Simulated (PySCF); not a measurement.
# SiB⁻ (triplet): the SCF solver's settings, part 3 of 3

PySCF 2.14.0; each run moves one setting of the base script, with the edits that it forces.

### 7 DIIS space 20

Variant 5 changes DIIS space: default → 20.

The input, input.py:

```python
from pyscf import gto, scf

mol = gto.M(
    atom='Si 0 0 0; B 0 0 1.827',
    basis='pcseg-1',
    charge=-1,
    spin=2,
    verbose=4,
)
mf = scf.UHF(mol)
mf.diis_space = 20
mf.kernel()
mf.analyze()
print('orbital energies (hartree):', [e[max(0, n-3):n+3].round(4) for e, n in zip(mf.mo_energy, mol.nelec)])
```

Command:

```sh
$ python input.py
```

Log:

```text
[... 27 set-up lines left out, the same as in an earlier log ...]
diis_space = 20
[... 8 set-up lines left out, the same as in an earlier log ...]
init E= -313.373584224134
[... the frontier-level lines of each cycle are left out ...]

cycle= 1 E= -313.40421147635  delta_E= -0.0306  |g|= 0.108  |ddm|= 1.25
cycle= 2 E= -313.421703664069  delta_E= -0.0175  |g|= 0.0478  |ddm|= 0.379
cycle= 3 E= -313.426947342533  delta_E= -0.00524  |g|= 0.0313  |ddm|= 0.162
cycle= 4 E= -313.429606543626  delta_E= -0.00266  |g|= 0.0192  |ddm|=  0.1
cycle= 5 E= -313.431495944376  delta_E= -0.00189  |g|= 0.0151  |ddm|= 0.0831
cycle= 6 E= -313.433531200071  delta_E= -0.00204  |g|= 0.0117  |ddm|= 0.113
cycle= 7 E= -313.434772803254  delta_E= -0.00124  |g|= 0.0103  |ddm|= 0.0754
cycle= 8 E= -313.435820799287  delta_E= -0.00105  |g|= 0.00993  |ddm|= 0.0644
cycle= 9 E= -313.438651360882  delta_E= -0.00283  |g|= 0.0058  |ddm|= 0.225
cycle= 10 E= -313.439141751417  delta_E= -0.00049  |g|= 0.00294  |ddm|= 0.119
cycle= 11 E= -313.439011120168  delta_E= 0.000131  |g|= 0.0037  |ddm|= 0.0686
cycle= 12 E= -313.439164075333  delta_E= -0.000153  |g|= 0.000766  |ddm|= 0.0556
cycle= 13 E= -313.43915770488  delta_E= 6.37e-06  |g|= 0.00107  |ddm|= 0.0139
cycle= 14 E= -313.439169841517  delta_E= -1.21e-05  |g|= 0.000412  |ddm|= 0.018
cycle= 15 E= -313.439169306843  delta_E= 5.35e-07  |g|= 0.000295  |ddm|= 0.00665
cycle= 16 E= -313.439170272289  delta_E= -9.65e-07  |g|= 2.33e-05  |ddm|= 0.00474
cycle= 17 E= -313.439170272595  delta_E= -3.07e-10  |g|= 1.02e-05  |ddm|= 0.000135
Extra cycle  E= -313.439170272916  delta_E= -3.21e-10  |g|= 7.35e-06  |ddm|= 2.88e-05
converged SCF energy = -313.439170272916  <S^2> = 2.3370006  2S+1 = 3.2168311
**** SCF Summaries ****
Total Energy =                        -313.439170272916158
Nuclear Repulsion Energy =              20.274988924137929
One-electron Energy =                 -478.204880254254647
Two-electron Energy =                  144.490721057200602
Two-electron Coulomb Energy =          168.801224673685965
DFT Exchange-Correlation Energy =      -24.310503616485363
**** MO energy ****
                             alpha | beta                alpha | beta
MO #1   energy= -68.5185588319957  | -68.5180029737554  occ= 1 | 1
MO #2   energy= -7.41027787980513  | -7.38019009282105  occ= 1 | 1
MO #3   energy= -5.88569039476994  | -5.8849208316877   occ= 1 | 1
MO #4   energy= -4.00255176325262  | -4.00143937141312  occ= 1 | 1
MO #5   energy= -3.9996216723562   | -3.99434446674967  occ= 1 | 1
MO #6   energy= -3.99081158361174  | -3.99309859978978  occ= 1 | 1
MO #7   energy= -0.502894660786843 | -0.403359347452829 occ= 1 | 1
MO #8   energy= -0.251040432544142 | -0.145556429735997 occ= 1 | 1
MO #9   energy= -0.111963757697948 | -0.0493372634724065 occ= 1 | 1
MO #10  energy= -0.0967061674834779 | 0.210564587628666  occ= 1 | 0
MO #11  energy= -0.0830670163776701 | 0.270612226745002  occ= 1 | 0
MO #12  energy= 0.253010053027146  | 0.329015408340022  occ= 0 | 0
MO #13  energy= 0.275100390023191  | 0.342861357463855  occ= 0 | 0
MO #14  energy= 0.328456401551254  | 0.34465302963196   occ= 0 | 0
MO #15  energy= 0.503477873746424  | 0.510560226331366  occ= 0 | 0
MO #16  energy= 0.506305152946442  | 0.529672403142255  occ= 0 | 0
MO #17  energy= 0.524178447795685  | 0.54938600176941   occ= 0 | 0
MO #18  energy= 0.538424083018641  | 0.59298599502311   occ= 0 | 0
MO #19  energy= 0.67537825610024   | 0.75520888763884   occ= 0 | 0
MO #20  energy= 0.676158765638439  | 0.757429786284036  occ= 0 | 0
MO #21  energy= 0.739724642392433  | 0.812425628049665  occ= 0 | 0
MO #22  energy= 0.889378912708538  | 0.948275084812998  occ= 0 | 0
MO #23  energy= 1.04953163352982   | 1.05308072996709   occ= 0 | 0
MO #24  energy= 1.05471586738115   | 1.05425250496345   occ= 0 | 0
MO #25  energy= 1.056337428888     | 1.09111323473481   occ= 0 | 0
MO #26  energy= 1.07715047105364   | 1.10262778172372   occ= 0 | 0
MO #27  energy= 1.39794455607129   | 1.44017573839672   occ= 0 | 0
MO #28  energy= 1.96489371662351   | 2.05174140345948   occ= 0 | 0
MO #29  energy= 1.96489545883815   | 2.05174857872412   occ= 0 | 0
MO #30  energy= 2.08821346579277   | 2.17262417341166   occ= 0 | 0
MO #31  energy= 2.09787671122701   | 2.18009928934975   occ= 0 | 0
MO #32  energy= 2.40361128255237   | 2.47192564283565   occ= 0 | 0

To work with the spin densities directly, `use mulliken_meta_spin()` only printing them here.

 ** Mulliken spin pop alpha/beta on meta-lowdin orthogonal AOs **
 ** Mulliken Spin Density (per AO)  **
spin_pop of  0 Si 1s        0.00000
spin_pop of  0 Si 2s        0.00000
spin_pop of  0 Si 3s       -0.01319
spin_pop of  0 Si 4s        0.01140
spin_pop of  0 Si 2px       0.00000
spin_pop of  0 Si 2py      -0.00000
spin_pop of  0 Si 2pz       0.00000
spin_pop of  0 Si 3px       0.17074
spin_pop of  0 Si 3py      -0.26415
spin_pop of  0 Si 3pz       0.06045
spin_pop of  0 Si 4px      -0.00347
spin_pop of  0 Si 4py      -0.01376
spin_pop of  0 Si 4pz       0.00134
spin_pop of  0 Si 3dxy      0.00001
spin_pop of  0 Si 3dyz      0.00382
spin_pop of  0 Si 3dz^2     0.00040
spin_pop of  0 Si 3dxz      0.00402
spin_pop of  0 Si 3dx2-y2    0.00000
spin_pop of  1 B 1s        0.00003
spin_pop of  1 B 2s        0.29395
spin_pop of  1 B 3s        0.01003
spin_pop of  1 B 2px       0.53411
spin_pop of  1 B 2py       0.53943
spin_pop of  1 B 2pz       0.63385
spin_pop of  1 B 3px       0.01355
spin_pop of  1 B 3py       0.01548
spin_pop of  1 B 3pz       0.00161
spin_pop of  1 B 3dxy     -0.00000
spin_pop of  1 B 3dyz      0.00002
spin_pop of  1 B 3dz^2     0.00012
spin_pop of  1 B 3dxz      0.00022
spin_pop of  1 B 3dx2-y2   -0.00000
 ** Mulliken Spin Density (per atom)  **
spin density of  0 Si =     -0.04240
spin density of  1 B =      2.04240
 ** Mulliken pop alpha/beta on meta-lowdin orthogonal AOs **
 ** Mulliken pop       alpha | beta **
pop of  0 Si 1s        1.00000 | 1.00000
pop of  0 Si 2s        0.99998 | 0.99998
pop of  0 Si 3s        0.80543 | 0.81862
pop of  0 Si 4s        0.02262 | 0.01121
pop of  0 Si 2px       1.00000 | 0.99999
pop of  0 Si 2py       1.00000 | 1.00000
pop of  0 Si 2pz       1.00000 | 0.99999
pop of  0 Si 3px       0.40219 | 0.23145
pop of  0 Si 3py       0.32853 | 0.59268
pop of  0 Si 3pz       0.61974 | 0.55929
pop of  0 Si 4px       0.00254 | 0.00601
pop of  0 Si 4py       0.00163 | 0.01539
pop of  0 Si 4pz       0.00346 | 0.00212
pop of  0 Si 3dxy      0.00063 | 0.00062
pop of  0 Si 3dyz      0.00406 | 0.00024
pop of  0 Si 3dz^2     0.00436 | 0.00397
pop of  0 Si 3dxz      0.00411 | 0.00010
pop of  0 Si 3dx2-y2    0.00015 | 0.00015
pop of  1 B 1s        0.99998 | 0.99995
pop of  1 B 2s        0.77368 | 0.47973
pop of  1 B 3s        0.01013 | 0.00010
pop of  1 B 2px       0.57711 | 0.04301
pop of  1 B 2py       0.64957 | 0.11013
pop of  1 B 2pz       0.75377 | 0.11992
pop of  1 B 3px       0.01375 | 0.00020
pop of  1 B 3py       0.01600 | 0.00052
pop of  1 B 3pz       0.00503 | 0.00342
pop of  1 B 3dxy      0.00000 | 0.00001
pop of  1 B 3dyz      0.00022 | 0.00021
pop of  1 B 3dz^2     0.00103 | 0.00092
pop of  1 B 3dxz      0.00030 | 0.00008
pop of  1 B 3dx2-y2    0.00000 | 0.00000
In total            11.00000 | 9.00000
 ** Mulliken atomic charges   ( Nelec_alpha | Nelec_beta ) **
charge of  0Si =     -0.44123  (     7.19941      7.24182 )
charge of  1B =     -0.55877  (     3.80059      1.75818 )

WARN: System has nonzero charge -1; the dipole moment is origin-dependent.
Location of origin: [0. 0. 0.]

Dipole moment(X, Y, Z, Debye):  0.00000, -0.00000, -3.28488
orbital energies (hartree): [array([-0.112 , -0.0967, -0.0831,  0.253 ,  0.2751,  0.3285]), array([-0.4034, -0.1456, -0.0493,  0.2106,  0.2706,  0.329 ])]
```

It took 1.2 s on 1 thread, shared host.

This run: E(SCF) = -313.439170 Eh (no change), 17 cycles, ⟨S²⟩ = 2.337.

### 8 Convergence threshold 1e-11 hartree

Variant 6 changes convergence threshold: default → 1e-11 hartree.

The input, input.py:

```python
from pyscf import gto, scf

mol = gto.M(
    atom='Si 0 0 0; B 0 0 1.827',
    basis='pcseg-1',
    charge=-1,
    spin=2,
    verbose=4,
)
mf = scf.UHF(mol)
mf.conv_tol = 1e-11
mf.kernel()
mf.analyze()
print('orbital energies (hartree):', [e[max(0, n-3):n+3].round(4) for e, n in zip(mf.mo_energy, mol.nelec)])
```

Command:

```sh
$ python input.py
```

Log:

```text
[... 29 set-up lines left out, the same as in an earlier log ...]
SCF conv_tol = 1e-11
[... 5 set-up lines left out, the same as in an earlier log ...]
Set gradient conv threshold to 3.16228e-06
init E= -313.373584224134
[... the frontier-level lines of each cycle are left out ...]

cycle= 1 E= -313.40421147635  delta_E= -0.0306  |g|= 0.108  |ddm|= 1.25
cycle= 2 E= -313.421703664069  delta_E= -0.0175  |g|= 0.0478  |ddm|= 0.379
cycle= 3 E= -313.426947342533  delta_E= -0.00524  |g|= 0.0313  |ddm|= 0.162
cycle= 4 E= -313.429606543626  delta_E= -0.00266  |g|= 0.0192  |ddm|=  0.1
cycle= 5 E= -313.431495944376  delta_E= -0.00189  |g|= 0.0151  |ddm|= 0.0831
cycle= 6 E= -313.433531200071  delta_E= -0.00204  |g|= 0.0117  |ddm|= 0.113
cycle= 7 E= -313.434772803254  delta_E= -0.00124  |g|= 0.0103  |ddm|= 0.0754
cycle= 8 E= -313.435820799287  delta_E= -0.00105  |g|= 0.00993  |ddm|= 0.0644
cycle= 9 E= -313.438651360882  delta_E= -0.00283  |g|= 0.0058  |ddm|= 0.225
cycle= 10 E= -313.439137603079  delta_E= -0.000486  |g|= 0.00295  |ddm|= 0.124
cycle= 11 E= -313.438983751182  delta_E= 0.000154  |g|= 0.00402  |ddm|= 0.0788
cycle= 12 E= -313.439163333559  delta_E= -0.00018  |g|= 0.000861  |ddm|= 0.0613
cycle= 13 E= -313.439142524315  delta_E= 2.08e-05  |g|= 0.00158  |ddm|= 0.0228
cycle= 14 E= -313.439165352019  delta_E= -2.28e-05  |g|= 0.000708  |ddm|= 0.0149
cycle= 15 E= -313.439169253004  delta_E= -3.9e-06  |g|= 0.000308  |ddm|= 0.00555
cycle= 16 E= -313.439170120514  delta_E= -8.68e-07  |g|= 0.000122  |ddm|= 0.00294
cycle= 17 E= -313.439170272964  delta_E= -1.52e-07  |g|= 9.27e-06  |ddm|= 0.00195
cycle= 18 E= -313.439170273331  delta_E= -3.68e-10  |g|= 4.42e-06  |ddm|= 0.000135
cycle= 19 E= -313.43917027342  delta_E= -8.91e-11  |g|= 2.19e-06  |ddm|= 3.36e-05
cycle= 20 E= -313.439170273459  delta_E= -3.85e-11  |g|= 7.62e-07  |ddm|= 2.92e-05
cycle= 21 E= -313.439170273461  delta_E= -2.56e-12  |g|= 2.25e-07  |ddm|= 6.05e-06
Extra cycle  E= -313.439170273461  delta_E= 1.71e-13  |g|= 1.49e-07  |ddm|= 8.33e-07
converged SCF energy = -313.439170273461  <S^2> = 2.336891  2S+1 = 3.216763
**** SCF Summaries ****
Total Energy =                        -313.439170273461286
Nuclear Repulsion Energy =              20.274988924137929
One-electron Energy =                 -478.204872381567270
Two-electron Energy =                  144.490713183968040
Two-electron Coulomb Energy =          168.801204263877622
DFT Exchange-Correlation Energy =      -24.310491079909582
**** MO energy ****
                             alpha | beta                alpha | beta
MO #1   energy= -68.5185587444951  | -68.5180021215223  occ= 1 | 1
MO #2   energy= -7.41028716387651  | -7.38020219731159  occ= 1 | 1
MO #3   energy= -5.88569020327713  | -5.88491978731192  occ= 1 | 1
MO #4   energy= -4.00255156902301  | -4.00143732375435  occ= 1 | 1
MO #5   energy= -3.99962154991218  | -3.99434358869292  occ= 1 | 1
MO #6   energy= -3.99081241893963  | -3.9930975015727   occ= 1 | 1
MO #7   energy= -0.502894985299045 | -0.403359968381358 occ= 1 | 1
MO #8   energy= -0.251042757546435 | -0.145558326614219 occ= 1 | 1
MO #9   energy= -0.111966060163957 | -0.0493323975407494 occ= 1 | 1
MO #10  energy= -0.0967057849461646 | 0.210565666035404  occ= 1 | 0
MO #11  energy= -0.0830615883691892 | 0.27060738161308   occ= 1 | 0
MO #12  energy= 0.253009534333759  | 0.329006332918044  occ= 0 | 0
MO #13  energy= 0.275098175461705  | 0.34286119330725   occ= 0 | 0
MO #14  energy= 0.328455437562962  | 0.344649679378347  occ= 0 | 0
MO #15  energy= 0.503477048825824  | 0.510565212738692  occ= 0 | 0
MO #16  energy= 0.506303639789536  | 0.529673275557881  occ= 0 | 0
MO #17  energy= 0.524177270613697  | 0.549387771014531  occ= 0 | 0
MO #18  energy= 0.538420591895655  | 0.592982588832508  occ= 0 | 0
MO #19  energy= 0.675377360515063  | 0.755197628738142  occ= 0 | 0
MO #20  energy= 0.676161901280223  | 0.757422853259883  occ= 0 | 0
MO #21  energy= 0.739722816595864  | 0.812424023006484  occ= 0 | 0
MO #22  energy= 0.889377708506297  | 0.948269745810838  occ= 0 | 0
MO #23  energy= 1.04953110263361   | 1.0530858521523    occ= 0 | 0
MO #24  energy= 1.05471308571075   | 1.05425741372268   occ= 0 | 0
MO #25  energy= 1.05633440202444   | 1.09111480049647   occ= 0 | 0
MO #26  energy= 1.07714882935945   | 1.10262827722132   occ= 0 | 0
MO #27  energy= 1.39794291288059   | 1.44017323790012   occ= 0 | 0
MO #28  energy= 1.96489335507518   | 2.05173024605947   occ= 0 | 0
MO #29  energy= 1.96489509494195   | 2.05173742061621   occ= 0 | 0
MO #30  energy= 2.08820959579342   | 2.17261722034169   occ= 0 | 0
MO #31  energy= 2.09787519861626   | 2.18009076461183   occ= 0 | 0
MO #32  energy= 2.4036076601166    | 2.471919207385     occ= 0 | 0

To work with the spin densities directly, `use mulliken_meta_spin()` only printing them here.

 ** Mulliken spin pop alpha/beta on meta-lowdin orthogonal AOs **
 ** Mulliken Spin Density (per AO)  **
spin_pop of  0 Si 1s        0.00000
spin_pop of  0 Si 2s        0.00000
spin_pop of  0 Si 3s       -0.01319
spin_pop of  0 Si 4s        0.01140
spin_pop of  0 Si 2px       0.00000
spin_pop of  0 Si 2py      -0.00000
spin_pop of  0 Si 2pz       0.00000
spin_pop of  0 Si 3px       0.17078
spin_pop of  0 Si 3py      -0.26408
spin_pop of  0 Si 3pz       0.06046
spin_pop of  0 Si 4px      -0.00347
spin_pop of  0 Si 4py      -0.01376
spin_pop of  0 Si 4pz       0.00134
spin_pop of  0 Si 3dxy      0.00001
spin_pop of  0 Si 3dyz      0.00382
spin_pop of  0 Si 3dz^2     0.00040
spin_pop of  0 Si 3dxz      0.00402
spin_pop of  0 Si 3dx2-y2    0.00000
spin_pop of  1 B 1s        0.00003
spin_pop of  1 B 2s        0.29393
spin_pop of  1 B 3s        0.01003
spin_pop of  1 B 2px       0.53407
spin_pop of  1 B 2py       0.53936
spin_pop of  1 B 2pz       0.63386
spin_pop of  1 B 3px       0.01355
spin_pop of  1 B 3py       0.01548
spin_pop of  1 B 3pz       0.00161
spin_pop of  1 B 3dxy     -0.00000
spin_pop of  1 B 3dyz      0.00002
spin_pop of  1 B 3dz^2     0.00012
spin_pop of  1 B 3dxz      0.00022
spin_pop of  1 B 3dx2-y2   -0.00000
 ** Mulliken Spin Density (per atom)  **
spin density of  0 Si =     -0.04227
spin density of  1 B =      2.04227
 ** Mulliken pop alpha/beta on meta-lowdin orthogonal AOs **
 ** Mulliken pop       alpha | beta **
pop of  0 Si 1s        1.00000 | 1.00000
pop of  0 Si 2s        0.99998 | 0.99998
pop of  0 Si 3s        0.80543 | 0.81862
pop of  0 Si 4s        0.02262 | 0.01121
pop of  0 Si 2px       1.00000 | 0.99999
pop of  0 Si 2py       1.00000 | 1.00000
pop of  0 Si 2pz       1.00000 | 0.99999
pop of  0 Si 3px       0.40222 | 0.23144
pop of  0 Si 3py       0.32857 | 0.59265
pop of  0 Si 3pz       0.61974 | 0.55928
pop of  0 Si 4px       0.00254 | 0.00601
pop of  0 Si 4py       0.00163 | 0.01539
pop of  0 Si 4pz       0.00346 | 0.00212
pop of  0 Si 3dxy      0.00063 | 0.00062
pop of  0 Si 3dyz      0.00406 | 0.00024
pop of  0 Si 3dz^2     0.00436 | 0.00397
pop of  0 Si 3dxz      0.00411 | 0.00010
pop of  0 Si 3dx2-y2    0.00015 | 0.00015
pop of  1 B 1s        0.99998 | 0.99995
pop of  1 B 2s        0.77368 | 0.47975
pop of  1 B 3s        0.01013 | 0.00010
pop of  1 B 2px       0.57709 | 0.04302
pop of  1 B 2py       0.64953 | 0.11016
pop of  1 B 2pz       0.75377 | 0.11992
pop of  1 B 3px       0.01375 | 0.00020
pop of  1 B 3py       0.01600 | 0.00052
pop of  1 B 3pz       0.00503 | 0.00342
pop of  1 B 3dxy      0.00000 | 0.00001
pop of  1 B 3dyz      0.00022 | 0.00021
pop of  1 B 3dz^2     0.00103 | 0.00092
pop of  1 B 3dxz      0.00030 | 0.00008
pop of  1 B 3dx2-y2    0.00000 | 0.00000
In total            11.00000 | 9.00000
 ** Mulliken atomic charges   ( Nelec_alpha | Nelec_beta ) **
charge of  0Si =     -0.44125  (     7.19949      7.24176 )
charge of  1B =     -0.55875  (     3.80051      1.75824 )

WARN: System has nonzero charge -1; the dipole moment is origin-dependent.
Location of origin: [0. 0. 0.]

Dipole moment(X, Y, Z, Debye):  0.00000, -0.00000, -3.28484
orbital energies (hartree): [array([-0.112 , -0.0967, -0.0831,  0.253 ,  0.2751,  0.3285]), array([-0.4034, -0.1456, -0.0493,  0.2106,  0.2706,  0.329 ])]
```

It took 1.3 s on 1 thread, shared host.

Result: E(SCF) = -313.439170 Eh (no change), 21 cycles, ⟨S²⟩ = 2.337.

### 9 All runs together

What follows sums up all 3 parts.

```csv
run,E(SCF) (hartree),from base (eV),cycles,"gap, α spin (eV)"
base,-313.439170,0,18,9.15
DIIS space 4,-313.439170,0.0000,21,9.15
convergence threshold 1e-13 hartree,-313.439170,0.0000,22,9.15
smearing width 0.001 hartree,-313.368845,not comparable,10,n/a
level shift 0.3 hartree,-313.439170,0.0000,27,9.15
DIIS space 20,-313.439170,0.0000,17,9.15
convergence threshold 1e-11 hartree,-313.439170,0.0000,21,9.15
```

Wall time on 1 thread, shared host, start-up included: base 1.1 s; DIIS space 4 1.1 s; convergence threshold 1e-13 hartree 1.2 s; smearing width 0.001 hartree 1 s; level shift 0.3 hartree 1.3 s; DIIS space 20 1.2 s; convergence threshold 1e-11 hartree 1.3 s.

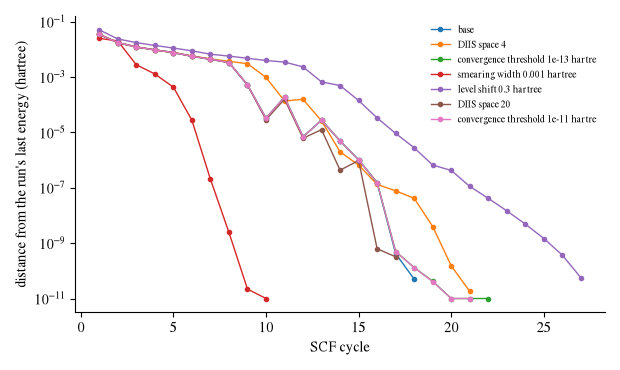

Convergence of the SCF energy, run by run.

With DIIS space 4 or convergence threshold 1e-13 hartree or level shift 0.3 hartree or DIIS space 20 or convergence threshold 1e-11 hartree the SCF ends at the base energy. The base needs 18 cycles and the run with level shift 0.3 hartree needs 27.
